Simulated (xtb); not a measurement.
SnNH5SO: geometry relaxation (part 1 of 3)

- system: SnNH5SO
- method: GFN2-xTB (xtb 6.7.1 later snapshot)

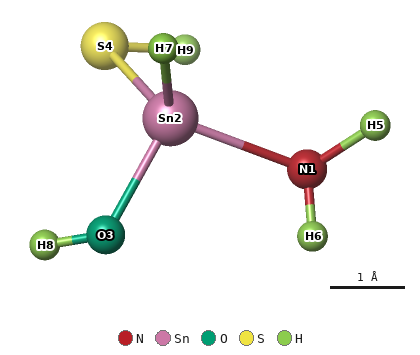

Fig. 1: The structure as given in the input (ball-and-stick view, seen at a tilt; atoms are numbered from 1 in the order of the input). Sticks mark near contacts. Bond lengths as drawn: H–N 0.93 to 1.17 Å, H–O 0.88 Å, H–S 1.30 Å, H–Sn 1.70 Å, N–Sn 2.04 Å, O–Sn 1.86 Å and S–Sn 2.31 Å.

## Input file (geom.xyz)
```
9

N     -0.344880     0.913460    -1.209400
Sn     0.451540    -0.079180     0.390100
O      0.588500    -1.806540    -0.295900
S     -1.068950     0.002980     2.124050
H      0.062210     1.981150    -1.459460
H     -0.393890     0.366030    -1.960820
H      2.027150     0.373490     0.821670
H      0.389640    -2.509710     0.199270
H     -1.872070     0.847300     1.544600
```

## File xcontrol
```
$opt
   engine=rf
$end
```

Machine: 1 thread of Arm Neoverse V2, 24 GiB of memory available, shared host.

Launch command:
```bash
xtb geom.xyz --opt normal --input xcontrol > xtb.out
```

## Output
```
* xtb version 6.7.1
   ID    Z sym.   atoms
    1    7 N      1
    2   50 Sn     2
    3    8 O      3
    4   16 S      4
    5    1 H      5-9

           -------------------------------------------------
          |                Calculation Setup                |
           -------------------------------------------------

          program call               : xtb geom.xyz --opt normal --input xcontrol
          coordinate file            : geom.xyz
          omp threads                :                     1

           -------------------------------------------------
          |                 G F N 2 - x T B                 |
           -------------------------------------------------

      * Hamiltonian:
        H0-scaling (s, p, d)           1.850000    2.230000    2.230000
        zeta-weighting                 0.500000
      * Dispersion:
        s8                             2.700000
        a1                             0.520000
        a2                             5.000000
        s9                             5.000000
      * Repulsion:
        kExp                           1.500000    1.000000
        rExp                           1.000000
      * Coulomb:
        alpha                          2.000000
        third order                    shell-resolved
        anisotropic                    true
        a3                             3.000000
        a5                             4.000000
        cn-shift                       1.200000
        cn-exp                         4.000000
        max-rad                        5.000000

          ...................................................
          :                      SETUP                      :
          :.................................................:
          :  # basis functions                  33          :
          :  # atomic orbitals                  31          :
          :  # shells                           15          :
          :  # electrons                        26          :
          :  max. iterations                   250          :
          :  Hamiltonian                  GFN2-xTB          :
          :  restarted?                      false          :
          :  GBSA solvation                  false          :
          :  PC potential                    false          :
          :  electronic temp.          300.0000000     K    :
          :  accuracy                    1.0000000          :
          :  -> integral cutoff          0.2500000E+02      :
          :  -> integral neglect         0.1000000E-07      :
          :  -> SCF convergence          0.1000000E-05 Eh   :
          :  -> wf. convergence          0.1000000E-03 e    :
          :  Broyden damping             0.4000000          :
          :  net charge                          0          :
          :  unpaired electrons                  0          :
          ...................................................

 iter      E             dE          RMSdq      gap      omega  full diag
   1    -11.8034733 -0.118035E+02  0.193E+01    2.90       0.0  T
   2    -10.8721849  0.931288E+00  0.234E+01    4.42       1.0  T
   3    -14.5894822 -0.371730E+01  0.938E+00    4.24       1.0  T
   4    -14.8851456 -0.295663E+00  0.370E+00    3.74       1.0  T
   5    -14.9368018 -0.516562E-01  0.203E+00    3.43       1.0  T
   6    -14.9536783 -0.168766E-01  0.603E-01    3.54       1.0  T
   7    -14.9538290 -0.150689E-03  0.272E-01    3.53       1.0  T
   8    -14.9538872 -0.581538E-04  0.160E-01    3.51       1.0  T
   9    -14.9539277 -0.404927E-04  0.488E-02    3.52       1.0  T
  10    -14.9539302 -0.256704E-05  0.141E-02    3.52       2.4  T
  11    -14.9539286  0.166552E-05  0.242E-02    3.51       1.4  T
  12    -14.9539307 -0.212139E-05  0.466E-03    3.51       7.2  T
  13    -14.9539307 -0.500810E-07  0.240E-03    3.51      13.9  T
  14    -14.9539308 -0.322618E-07  0.326E-04    3.51     102.3  T
  15    -14.9539308  0.249891E-09  0.297E-04    3.51     112.3  T

   *** convergence criteria satisfied after 15 iterations ***

         #    Occupation            Energy/Eh            Energy/eV
      -------------------------------------------------------------
         1        2.0000           -0.8227210             -22.3874
       ...           ...                  ...                  ...
         7        2.0000           -0.5011213             -13.6362
         8        2.0000           -0.4813373             -13.0979
         9        2.0000           -0.4733331             -12.8800
        10        2.0000           -0.4505171             -12.2592
        11        2.0000           -0.4362481             -11.8709
        12        2.0000           -0.3958894             -10.7727
        13        2.0000           -0.3943096             -10.7297 (HOMO)
        14                         -0.2651603              -7.2154 (LUMO)
        15                         -0.1598767              -4.3505
        16                         -0.1209135              -3.2902
        17                         -0.1009702              -2.7475
        18                         -0.0763135              -2.0766
       ...                                ...                  ...
        31                          0.7891086              21.4727
      -------------------------------------------------------------
                  HL-Gap            0.1291493 Eh            3.5143 eV
             Fermi-level           -0.3297350 Eh           -8.9725 eV

 SCC (total)                   0 d,  0 h,  0 min,  0.004 sec
 SCC setup                      ...        0 min,  0.000 sec (  1.031%)
 Dispersion                     ...        0 min,  0.000 sec (  0.501%)
 classical contributions        ...        0 min,  0.000 sec (  0.114%)
 integral evaluation            ...        0 min,  0.001 sec ( 12.635%)
 iterations                     ...        0 min,  0.003 sec ( 63.483%)
 molecular gradient             ...        0 min,  0.001 sec ( 20.879%)
 printout                       ...        0 min,  0.000 sec (  1.172%)

         :::::::::::::::::::::::::::::::::::::::::::::::::::::
         ::                     SUMMARY                     ::
         :::::::::::::::::::::::::::::::::::::::::::::::::::::
         :: total energy             -14.850066801053 Eh    ::
         :: gradient norm              0.212948716890 Eh/a0 ::
         :: HOMO-LUMO gap              3.514331798206 eV    ::
         ::.................................................::
         :: SCC energy               -14.953921272767 Eh    ::
         :: -> isotropic ES            0.038840758389 Eh    ::
         :: -> anisotropic ES         -0.001818354242 Eh    ::
         :: -> anisotropic XC          0.006024807247 Eh    ::
         :: -> dispersion             -0.005442909202 Eh    ::
         :: repulsion energy           0.103854471714 Eh    ::
         :: add. restraining           0.000000000000 Eh    ::
         :: total charge              -0.000000000000 e     ::
         :::::::::::::::::::::::::::::::::::::::::::::::::::::

      -----------------------------------------------------------
     |                   =====================                   |
     |                        A N C O P T                        |
     |                   =====================                   |
     |               Approximate Normal Coordinate               |
     |                Rational Function Optimizer                |
      -----------------------------------------------------------

          ...................................................
          :                      SETUP                      :
          :.................................................:
          :   optimization level            normal          :
          :   max. optcycles                   200          :
          :   ANC micro-cycles                  20          :
          :   degrees of freedom                21          :
          :.................................................:
          :   RF solver                   davidson          :
          :   write xtbopt.log                true          :
          :   linear?                        false          :
          :   energy convergence         0.5000000E-05 Eh   :
          :   grad. convergence          0.1000000E-02 Eh/α :
          :   maximum RF displ.          1.0000000          :
          :   Hlow (freq-cutoff)         0.1000000E-01      :
          :   Hmax (freq-cutoff)         5.0000000          :
          :   S6 in model hess.         20.0000000          :
          ...................................................

generating ANC from exact Hessian ...
Using Lindh-Hessian (1995)
 Shifting diagonal of input Hessian by    9.7342808782281444E-003
 Lowest  eigenvalues of input Hessian
    0.000000    0.000000    0.000000    0.000000    0.000000    0.000000
    0.010000    0.010308    0.010791    0.011626    0.011996    0.012686
    0.013946    0.015415    0.024054    0.026336    0.046132    0.084560
 Highest eigenvalues
    0.309974    0.642076    0.763933    0.929899    1.428788    1.602277

........................................................................
.............................. CYCLE    1 ..............................
........................................................................

 iter      E             dE          RMSdq      gap      omega  full diag
   1    -14.9539308 -0.149539E+02  0.807E-05    3.51       0.0  T
   2    -14.9539308  0.170743E-10  0.735E-05    3.51     453.5  T
   3    -14.9539308 -0.325802E-10  0.356E-05    3.51     935.7  T
     SCC iter.                  ...        0 min,  0.001 sec
     gradient                   ...        0 min,  0.001 sec
 * total energy  :   -14.8500668 Eh     change       -0.3148592E-09 Eh
   gradient norm :     0.2129488 Eh/α   predicted     0.0000000E+00 (-100.00%)
   displ. norm   :     0.3330611 α      lambda       -0.4583919E-01
   maximum displ.:     0.2027067 α      in ANC's #12, #10, #15, ...

........................................................................
.............................. CYCLE    2 ..............................
........................................................................

 iter      E             dE          RMSdq      gap      omega  full diag
   1    -14.9491508 -0.149492E+02  0.166E+00    3.15       0.0  T
   2    -14.9511230 -0.197216E-02  0.117E+00    2.91       1.0  T
   3    -14.9513139 -0.190946E-03  0.635E-01    2.91       1.0  T
   4    -14.9489224  0.239151E-02  0.809E-01    2.94       1.0  T
   5    -14.9516012 -0.267880E-02  0.204E-01    2.90       1.0  T
   6    -14.9515429  0.583575E-04  0.174E-01    2.91       1.0  T
   7    -14.9516560 -0.113170E-03  0.246E-02    2.90       1.4  T
   8    -14.9516563 -0.228000E-06  0.992E-03    2.90       3.4  T
   9    -14.9516566 -0.296954E-06  0.283E-03    2.90      11.8  T
  10    -14.9516566 -0.132641E-10  0.111E-03    2.90      30.1  T
  11    -14.9516566 -0.279397E-08  0.244E-04    2.90     136.8  T
  12    -14.9516566 -0.244764E-10  0.677E-05    2.90     492.0  T
     SCC iter.                  ...        0 min,  0.002 sec
     gradient                   ...        0 min,  0.001 sec
 * total energy  :   -14.8760491 Eh     change       -0.2598233E-01 Eh
   gradient norm :     0.0638089 Eh/α   predicted    -0.2546206E-01 (  -2.00%)
   displ. norm   :     0.2579527 α      lambda       -0.1109717E-01
   maximum displ.:     0.1330029 α      in ANC's #5, #13, #18, ...

........................................................................
.............................. CYCLE    3 ..............................
........................................................................

 iter      E             dE          RMSdq      gap      omega  full diag
   1    -14.9577552 -0.149578E+02  0.140E+00    3.00       0.0  T
   2    -14.9586913 -0.936057E-03  0.562E-01    3.18       1.0  T
   3    -14.9586893  0.191876E-05  0.383E-01    3.16       1.0  T
   4    -14.9584316  0.257752E-03  0.226E-01    3.18       1.0  T
   5    -14.9587458 -0.314220E-03  0.127E-01    3.17       1.0  T
   6    -14.9587449  0.908887E-06  0.903E-02    3.17       1.0  T
   7    -14.9587547 -0.979344E-05  0.200E-02    3.17       1.7  T
   8    -14.9587546  0.816319E-07  0.911E-03    3.17       3.7  T
   9    -14.9587547 -0.131496E-06  0.244E-03    3.17      13.6  T
  10    -14.9587547 -0.114107E-07  0.517E-04    3.17      64.5  T
  11    -14.9587547 -0.973298E-09  0.146E-04    3.17     227.7  T
     SCC iter.                  ...        0 min,  0.002 sec
     gradient                   ...        0 min,  0.001 sec
 * total energy  :   -14.8784039 Eh     change       -0.2354776E-02 Eh
   gradient norm :     0.0529483 Eh/α   predicted    -0.5917785E-02 ( 151.31%)
   displ. norm   :     0.1023252 α      lambda       -0.3571268E-02
   maximum displ.:     0.0444546 α      in ANC's #12, #18, #13, ...

........................................................................
.............................. CYCLE    4 ..............................
........................................................................
```

The xtb run behind this (9 atoms in its input) took 0.05 s of wall time on one thread of Arm Neoverse V2. The machine was shared with other jobs, which can slow a run.
